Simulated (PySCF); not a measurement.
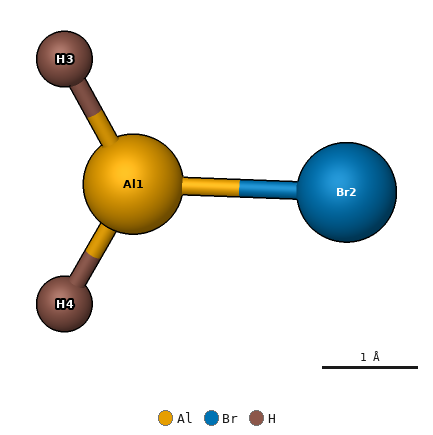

Fig. 1: The structure (ball-and-stick view, seen at a tilt; atoms are numbered from 1 in the order of the input). Sticks mark near contacts. Bond lengths as drawn: Al–Br 2.26 Å and Al–H 1.58 Å.

# Run report: AlH2Br, frequency calculation

AlH2Br, computed with RKS PBE0-D4/def2-TZVP, density fitting (PySCF 2.14.0).

The geometry comes from this level: PBE0-D4/def2-TZVP.

## Input
```python
import json, numpy as np
from pyscf import gto, scf, dft, mp, cc
EV, BOHR = 27.211386245988, 0.529177210903
mol = gto.M(atom="""
Al -0.389704 -0.547972 -0.663892
Br 1.853268 -0.717668 -0.485576
H -0.961789 0.535634 -1.654744
H -1.266168 -1.521621 0.211625
""", basis="def2-tzvp", charge=0, spin=0, max_memory=7225, verbose=0)
def mean_field(mol, dm=None):
    mf = dft.RKS(mol, xc="pbe0").density_fit()
    mf.conv_tol = 1e-9; mf.grids.level = 4
    mf.kernel(dm0=dm)
    if not mf.converged: mf = mf.newton().run(mf.mo_coeff, mf.mo_occ)
    assert mf.converged
    return mf
def d4(mol):
    from pyscf.dispersion.dftd4 import DFTD4Dispersion
    real = gto.M(atom=[(mol.atom_pure_symbol(i), mol.atom_coord(i)) for i in range(4)], unit='B', charge=mol.charge, spin=None, basis='def2-svp', verbose=0)
    r = DFTD4Dispersion(real, xc="pbe0", atm=True).get_dispersion(grad=True); return r["energy"], r["gradient"]
def energy_and_gradient(mol, dm=None):
    mf = mean_field(mol, dm); e, g = d4(mol)
    return mf, (mf.e_tot + e) * EV, (mf.nuc_grad_method().kernel()[:4] + g) * EV / BOHR
out = {}
from pyscf.hessian import thermo
mf = mean_field(mol); n = mol.natm; h = mf.Hessian().kernel(); x0 = mol.atom_coords()
for i in range(n):
    for a in range(3):
        g = []
        for s in (1, -1):
            x = x0.copy(); x[i, a] += s * 0.005; g.append(d4(mol.set_geom_(x, unit='B', inplace=False))[1])
        h[i, :, a, :] += (g[0] - g[1]) / 0.01
for i in range(n): h[i, i] -= h[i].sum(0)  # translational sum rule: the analytic Hessian lacks the grid's response
w = thermo.harmonic_analysis(mol, h, imaginary_freq=False)['freq_wavenumber']; r = w[w > 0] * 1.239842e-4; T = [298.15, 498.15, 698.15, 898.15]
print("Vibrations: " + " ".join(f"{a:.2f}" for a in w) + f" cm⁻¹, zero-point energy {r.sum() / 2:.6f} eV")
A = [r.sum() / 2 + 8.617333e-5 * t * np.log(1 - np.exp(-r / 8.617333e-5 / t)).sum() for t in T]
out.update(energy=(mf.e_tot + d4(mol)[0]) * EV, converged=True, hessian=(h.transpose(0, 2, 1, 3).reshape(3 * n, -1) * EV / BOHR**2).round(5).tolist(), temperatures=T, free_energy=A)
out['s2'] = mf.spin_square()[0]; out['nelec'] = mol.nelec
print(f"Total energy {out['energy']:.6f} eV, <S^2> {out['s2']:.4f}")
json.dump(out, open("out.json", "w"), default=float)
```

Run on 4 threads of AMD EPYC, 23 GiB of memory available, shared host.

Launched with:
```bash
OMP_NUM_THREADS=4 python run.py
```

## Log
```
Vibrations: 414.63 487.49 589.28 769.65 1956.74 1974.60 cm⁻¹, zero-point energy 0.383879 eV
Total energy -76666.107317 eV, <S^2> 0.0000
```

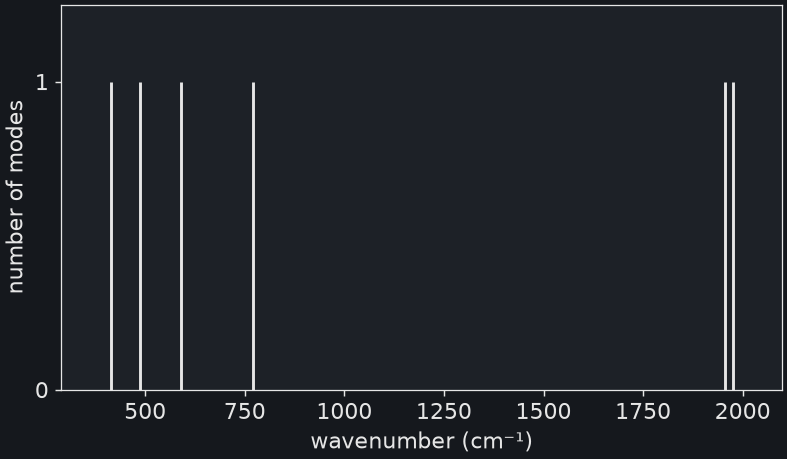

Fig. 2: Harmonic vibrational wavenumbers from the force constants; neighbouring modes closer than 7 cm⁻¹ are counted in one stick. 6 modes from 415 to 1975 cm⁻¹, none imaginary.

## Summary

- outcome: converged
- total energy: −76666.1073 eV
- wall time: 11 s (CPU time 39 s)
- peak memory: 1.3 GiB
